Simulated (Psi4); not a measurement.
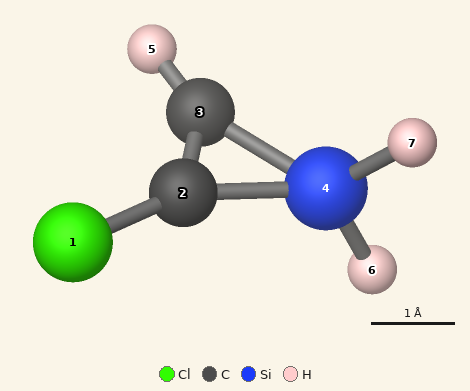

*The structure (ball-and-stick view, seen at a tilt; atoms are numbered from 1 in the order of the input).*

## Run report: C$_{2}$H$_{3}$ClSi, single-point calculation

C$_{2}$H$_{3}$ClSi, SMILES ClC1=C[SiH2]1, computed with PBE0/aug-cc-pVDZ, RKS (Psi4 1.11).

The geometry comes from this level: PBE0-D4/def2-TZVP.

Input file (job.py):
```python
import psi4

psi4.set_memory(1600000000)
psi4.set_num_threads(1)
psi4.core.set_output_file('psi4.out', False)

m = psi4.geometry("""
0 1
Cl    -1.169200    -2.293300     0.411500
C     -0.358000    -0.819900     0.163200
C      0.836800    -0.330000     0.466700
Si    -0.185900     0.871600    -0.438900
H      1.727500    -0.673800     0.975600
H     -0.837800     2.011300     0.248800
H      0.047800     1.166200    -1.872600
symmetry c1
""")

psi4.set_options(dict(basis='aug-cc-pVDZ', reference='rks', scf_type='df', diis_max_vecs=4))

E = psi4.energy('PBE0')
print(f'PBE0 energy: {E:.10f} Eh')
```

Command:
```bash
python job.py
```

Output:
```
=> Loading Basis Set <=

    Name: AUG-CC-PVDZ
    Role: ORBITAL
    Keyword: BASIS

         ---------------------------------------------------------
                                   SCF
                              RKS Reference
                        1 Threads,   1525 MiB Core
         ---------------------------------------------------------

  ==> Geometry <==

    Molecular point group: c1
    Full point group: C1

    Geometry (in Angstrom), charge = 0, multiplicity = 1:

       Center              X                  Y                   Z               Mass
    ------------   -----------------  -----------------  -----------------  -----------------
         CL          -0.731316441538    -1.547657617312     0.311286458102    34.968852682000
         C            0.079883558462    -0.074257617312     0.062986458102    12.000000000000
         C            1.274683558462     0.415642382688     0.366486458102    12.000000000000
         SI           0.251983558462     1.617242382688    -0.539113541898    27.976926534650
         H            2.165383558462     0.071842382688     0.875386458102     1.007825032230
         H           -0.399916441538     2.756942382688     0.148586458102     1.007825032230
         H            0.485683558462     1.911842382688    -1.972813541898     1.007825032230

  Running in c1 symmetry.

  Rotational constants: A =      0.53782  B =      0.08216  C =      0.07314 [cm^-1]
  Rotational constants: A =  16123.40411  B =   2463.19322  C =   2192.80981 [MHz]
  Nuclear repulsion =  179.922318629891919

  Charge       = 0
  Multiplicity = 1
  Electrons    = 46
  Nalpha       = 23
  Nbeta        = 23

  ==> Algorithm <==

  SCF Algorithm Type is DF.
  DIIS enabled.
  MOM disabled.
  Fractional occupation disabled.
  Guess Type is SAD.
  Energy threshold   = 1.00e-06
  Density threshold  = 1.00e-06
  Integral threshold = 1.00e-12

  ==> Primary Basis <==

  Basis Set: AUG-CC-PVDZ
    Blend: AUG-CC-PVDZ
    Number of shells: 55
    Number of basis functions: 127
    Number of Cartesian functions: 135
    Spherical Harmonics?: true
    Max angular momentum: 2

  ==> DFT Potential <==

   => LibXC <=

    Version 7.1.2

   => Composite Functional: PBE0 <=

    PBE0 Hyb-GGA Exchange-Correlation Functional

    Deriv               =              1
    GGA                 =           TRUE
    Meta                =          FALSE

    Exchange Hybrid     =           TRUE
    MP2 Hybrid          =          FALSE

   => Exchange Functionals <=

    0.7500   Perdew, Burke & Ernzerhof

   => Exact (HF) Exchange <=

    0.2500               HF

   => Correlation Functionals <=

    1.0000   Perdew, Burke & Ernzerhof

   => LibXC Density Thresholds  <==

    XC_HYB_GGA_XC_PBEH:  1.00E-15

   => Molecular Quadrature <=

    Radial Scheme          =       TREUTLER
    Pruning Scheme         =           NONE
    Nuclear Scheme         =       TREUTLER

    Blocking Scheme        =         OCTREE
    BS radius alpha        =              1
    Pruning alpha          =              1
    Radial Points          =             75
    Spherical Points       =            302
    Total Points           =         153096
    Total Blocks           =           1210
    Max Points             =            256
    Max Functions          =            127
    Weights Tolerance      =       1.00E-15

   => Loading Basis Set <=

    Name: (AUG-CC-PVDZ AUX)
    Role: JKFIT
    Keyword: DF_BASIS_SCF

  ==> Integral Setup <==

  DFHelper Memory: AOs need 0.068 GiB; user supplied 0.596 GiB.
  SCF_SUBTYPE=INCORE selected. In-core MEM_DF algorithm will be used.
  Using in-core AOs.

  ==> MemDFJK: Density-Fitted J/K Matrices <==

    J tasked:                   Yes
    K tasked:                   Yes
    wK tasked:                   No
    Memory [MiB]:               610
    Algorithm:                 Core
    Schwarz Cutoff:           1E-12
    Mask sparsity (%):       0.0000
    Fitting Condition:        1E-10

   => Auxiliary Basis Set <=

  Basis Set: (AUG-CC-PVDZ AUX)
    Blend: AUG-CC-PVDZ-JKFIT
    Number of shells: 172
    Number of basis functions: 524
    Number of Cartesian functions: 607
    Spherical Harmonics?: true
    Max angular momentum: 3

  Cached 100.0% of DFT collocation blocks in 0.521 [GiB].

  Minimum eigenvalue in the overlap matrix is 7.0416388190E-05.
  Reciprocal condition number of the overlap matrix is 7.5753615626E-06.
    Using symmetric orthogonalization.

  ==> Pre-Iterations <==

  SCF Guess: Superposition of Atomic Densities via on-the-fly atomic UHF (no occupation information).

   -------------------------
    Irrep   Nso     Nmo
   -------------------------
     A        127     127
   -------------------------
    Total     127     127
   -------------------------

  ==> Iterations <==

                           Total Energy        Delta E     RMS |[F,P]|

   @DF-RKS iter SAD:  -827.06923417539804   -8.27069e+02   0.00000e+00
   @DF-RKS iter   1:  -826.86796155076343    2.01273e-01   6.63028e-03 ADIIS/DIIS
   @DF-RKS iter   2:  -826.22872443469532    6.39237e-01   9.89182e-03 ADIIS/DIIS
   @DF-RKS iter   3:  -827.26886640298005   -1.04014e+00   5.37737e-04 ADIIS/DIIS
   @DF-RKS iter   4:  -827.27102652204962   -2.16012e-03   3.99026e-04 ADIIS/DIIS
   @DF-RKS iter   5:  -827.27259390148572   -1.56738e-03   1.18843e-04 ADIIS/DIIS
   @DF-RKS iter   6:  -827.27270576273804   -1.11861e-04   4.86029e-05 DIIS
   @DF-RKS iter   7:  -827.27272245235417   -1.66896e-05   2.16609e-05 DIIS
   @DF-RKS iter   8:  -827.27272683480953   -4.38246e-06   3.88568e-06 DIIS
   @DF-RKS iter   9:  -827.27272697403851   -1.39229e-07   6.15006e-07 DIIS
  Energy and wave function converged.

  ==> Post-Iterations <==

   Electrons on quadrature grid:
      Ntotal   =   45.9999991692 ; deviation = -8.308e-07

    Orbital Energies [Eh]
    ---------------------

    Doubly Occupied:

       1A   -101.737191     2A    -66.291527     3A    -10.301011
       4A    -10.256501     5A     -9.551845     6A     -7.286477
       7A     -7.277325     8A     -7.276331     9A     -5.358994
      10A     -3.693576    11A     -3.693301    12A     -3.691626
      13A     -0.912708    14A     -0.820135    15A     -0.573176
      16A     -0.543520    17A     -0.489320    18A     -0.413322
      19A     -0.403818    20A     -0.366982    21A     -0.323512
      22A     -0.288573    23A     -0.288551

    Virtual:

      24A     -0.023316    25A     -0.019686    26A      0.004448
      27A      0.014994    28A      0.022794    29A      0.032991
      30A      0.033970    31A      0.059157    32A      0.062715
      33A      0.063753    34A      0.069891    35A      0.090799
      36A      0.098279    37A      0.099174    38A      0.108772
      39A      0.113621    40A      0.116987    41A      0.130271
      42A      0.133701    43A      0.138815    44A      0.148263
      45A      0.160578    46A      0.178250    47A      0.189232
      48A      0.211756    49A      0.222159    50A      0.261592
      51A      0.264742    52A      0.268002    53A      0.276915
      54A      0.302619    55A      0.321094    56A      0.324541
      57A      0.339880    58A      0.352840    59A      0.356068
      60A      0.361564    61A      0.368542    62A      0.387534
      63A      0.390075    64A      0.425946    65A      0.435620
      66A      0.442457    67A      0.462822    68A      0.465658
      69A      0.488483    70A      0.499272    71A      0.518271
      72A      0.520610    73A      0.533806    74A      0.544272
      75A      0.561137    76A      0.572740    77A      0.633608
      78A      0.651453    79A      0.681952    80A      0.683540
      81A      0.703357    82A      0.715926    83A      0.748321
      84A      0.760513    85A      0.798871    86A      0.827944
      87A      0.830000    88A      0.885674    89A      0.908552
      90A      0.919952    91A      0.927472    92A      0.998947
      93A      1.034047    94A      1.042537    95A      1.096110
      96A      1.115660    97A      1.125420    98A      1.172974
      99A      1.179492   100A      1.191726   101A      1.199001
     102A      1.228884   103A      1.245771   104A      1.338895
     105A      1.375673   106A      1.387181   107A      1.453373
     108A      1.507803   109A      1.575695   110A      1.617798
     111A      1.619084   112A      1.667621   113A      1.694702
     114A      1.729661   115A      1.734105   116A      1.823248
     117A      1.885315   118A      1.979124   119A      1.989810
     120A      2.077315   121A      2.104594   122A      2.155771
     123A      2.165677   124A      2.281842   125A      2.382985
     126A      2.541848   127A      2.986679

    Final Occupation by Irrep:
              A
    DOCC [    23 ]
    NA   [    23 ]
    NB   [    23 ]

  @DF-RKS Final Energy:  -827.27272697403851

   => Energetics <=

    Nuclear Repulsion Energy =            179.9223186298919188
    One-Electron Energy =               -1498.1566893467711452
    Two-Electron Energy =                 536.8885153652925055
    DFT Exchange-Correlation Energy =     -45.9268716224516709
    Empirical Dispersion Energy =           0.0000000000000000
    VV10 Nonlocal Energy =                  0.0000000000000000
    Total Energy =                       -827.2727269740385054

Computation Completed

Properties will be evaluated at   0.000000,   0.000000,   0.000000 [a0]

Properties computed using the SCF density matrix

 Multipole Moments:

 ------------------------------------------------------------------------------------
     Multipole            Electronic (a.u.)      Nuclear  (a.u.)        Total (a.u.)
 ------------------------------------------------------------------------------------

 L = 1.  Multiply by 2.5417464519 to convert [e a0] to [Debye]
 Dipole X            :         -2.4733930            2.7853499            0.3119569
 Dipole Y            :         -5.4624212            5.8962282            0.4338070
 Dipole Z            :          1.1436457           -1.1862244           -0.0425787
 Magnitude           :                                                    0.5360211

 ------------------------------------------------------------------------------------

	total time  =         11 seconds =       0.18 minutes
```

Standard output:
```
PBE0 energy: -827.2727269740 Eh
```

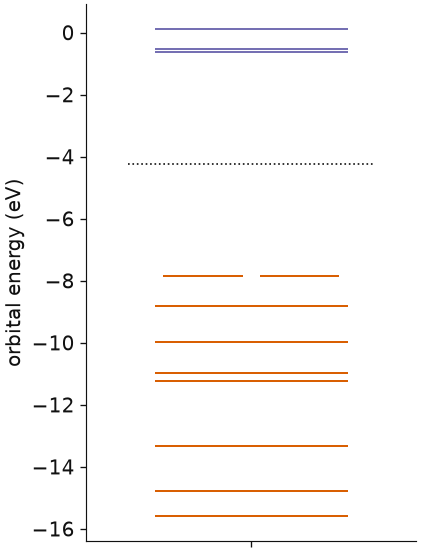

*Orbital energies near the frontier; the dotted line parts filled from empty levels, and levels within 0.02 eV of each other stand side by side.*

Highest filled −7.85 eV, lowest empty −0.63 eV, 7.22 eV apart.

Summary:

- outcome: converged
- total energy: −827.272727 hartree
- basis functions: 127
- HOMO: −7.85 eV
- LUMO: −0.63 eV
- dipole moment: 1.36 D
- hardware: 1 thread of Intel Xeon @ 2.50GHz (Skylake/Cascade Lake), 12 GiB of memory available, shared host
- wall time: 13 s
- peak memory: 0.83 GiB
